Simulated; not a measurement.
SnHCl₃: several calculations on one system

Part 1: Relaxation

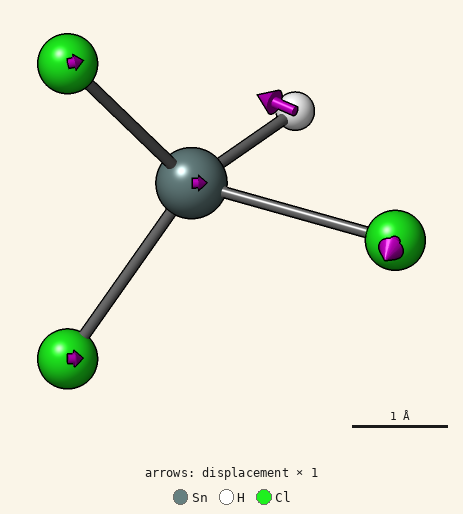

This is a relaxation of SnHCl₃. The starting structure is drawn; purple arrows show the displacements, at their true length. The two geometries are superimposed by the best rigid fit.

A ball-and-stick model, seen from a free direction.

The run was meant to prepare an end point of a later path (reaction) calculation, from a guessed geometry; whether the relaxed structure still is that end point isn't judged here.

All numbers below come from RKS PBE-D4/def2-SVPD. (no spin polarisation; force threshold 0.03 eV/Å; at most 50 steps)

> What happened in the run?

After 4 geometry steps the energy has fallen by 0.498 eV. Largest force component: 1 eV/Å at the start, 0.021 eV/Å at the end. The atom that moves furthest after the best rigid fit is the H atom (0.52 Å). By element the largest moves are H 0.52 Å, Cl 0.41 Å, Sn 0.18 Å. Some distances before and after: Cl–Sn 2.392 → 2.360 Å, H–Sn 1.721 → 1.712 Å, Cl–Sn 2.354 → 2.362 Å. Among the angles between lasting bonds that change: H–Sn–Cl 76.8° → 111.0°, H–Sn–Cl 121.5° → 111.1°, Cl–Sn–Cl 113.5° → 107.9°. Cost: 5.6 s on 4 threads of Intel(R) Xeon(R) Platinum 8488C (Sapphire Rapids) (shared host), peak memory 0.2 GiB.

Part 2: Relaxation

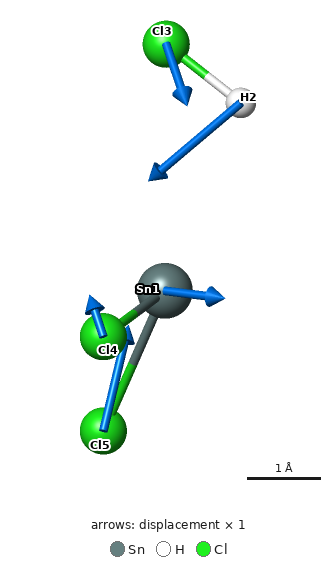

A relaxation of SnHCl₃. The starting structure is drawn; blue arrows show the displacements, at their true length. The two geometries are superimposed by the best rigid fit.

The picture is a ball-and-stick view, seen from a free direction.

The run was meant to prepare an end point of a later path (reaction) calculation, from a guessed geometry; whether the relaxed structure still is that end point isn't judged here.

The calculation used an electronic-structure code, RKS PBE-D4/def2-SVPD.

The input:
```yaml
crystal:
  periodic: [false, false, false]
  atoms:
    - { symbol: Sn, position_ang: [-0.497112, 0.0, 0.041931] }
    - { symbol: H, position_ang: [1.757575, 0.0, 1.93687] }
    - { symbol: Cl, position_ang: [2.908931, 0.0, 1.254499] }
    - { symbol: Cl, position_ang: [-1.504047, 1.83749, -1.20555] }
    - { symbol: Cl, position_ang: [-1.504047, -1.83749, -1.20555] }
basis:
  gaussian: { orbitals: def2-SVPD }
hamiltonian:
  xc: pbe
  dispersion: d4
relax:
  f_tol: 0.03
  max_steps: 50
```

Run as
```bash
dft run input.yaml --threads 4 --pin off --max-ram 5120MiB --backend cpu --events-out ev --progress --plain --runs-dir out
```

What did the optimiser do to the structure, and how much energy did it gain?

Answer. After 35 accepted moves (42 points after the start) the energy has fallen by 40.8 kJ/mol. The largest force component goes from 0.9 to 0.023 eV/Å. The line search rejected the trial steps at points 2, 10, 21, 26, 31, 38, 40 of the run, counted from 0. The forces were under the threshold at step 15 (counted from 0), but the run went on from there. The atom that moves furthest after the best rigid fit is H2 (1.73 Å). By element the largest moves are H 1.73 Å, Cl 1.55 Å, Sn 0.97 Å. Some distances before and after: H2–Cl5 4.888 → 1.994 Å, Sn1–Cl3 3.615 → 2.941 Å, Sn1–Cl5 2.439 → 2.539 Å, H2–Cl3 1.338 → 1.366 Å.

Limits of the set-up: the start holds two separate molecules, 2.9 Å apart at their closest, whose relative position is a soft coordinate.

Part 3: Path

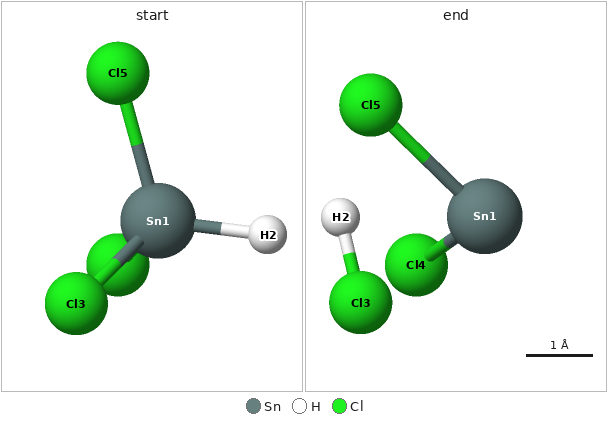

The two relaxed end points of a path for SnHCl3. The picture is a ball-and-stick view, seen from a free direction.

Level of theory: RKS PBE-D4/def2-SVPD.

Set-up: 5 movable images; climbing image; force threshold 0.05 eV/Å; iteration limit 60.

Start:
```xyz
5

Sn    0.2084    0.0000    0.3291
H    -0.0373    0.0000    2.0233
Cl    2.5106    0.0000   -0.1899
Cl   -0.7602    1.9079   -0.6702
Cl   -0.7602   -1.9079   -0.6702
```

End:
```xyz
5

Sn   -0.7115    0.7305    0.9763
H     1.2311   -1.0252    0.2595
Cl    2.1037   -0.0771    0.7120
Cl   -0.8059    1.9761   -1.1048
Cl   -0.6561   -1.6044   -0.0208
```

What barrier does the band find between them, and by what path?

The energy climbs by 1.31 eV to image 2 and then falls by 1.66 eV, so the end point sits at −0.35 eV. A hydrogen atom shifts from one atom to another. Breaking: Sn1–H2 (1.71 → 1.78 at the top → 2.71 Å). Forming: H2–Cl3 (3.37 → 1.94 at the top → 1.37 Å). The band is converged. At the top, the vibrational analysis gives one imaginary mode (900i cm⁻¹), as a transition state must have.

Energies of the converged images:

| image | path (Å) | E (eV) |
| --- | --- | --- |
| 0 | 0.00 | 0.000 |
| 1 | 0.68 | 0.422 |
| 2 | 1.37 | 1.307 |
| 3 | 2.33 | -0.013 |
| 4 | 3.30 | -0.168 |
| 5 | 4.26 | -0.226 |
| 6 | 5.22 | -0.351 |

The geometry at the top of the path:

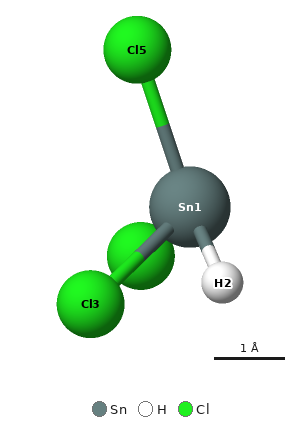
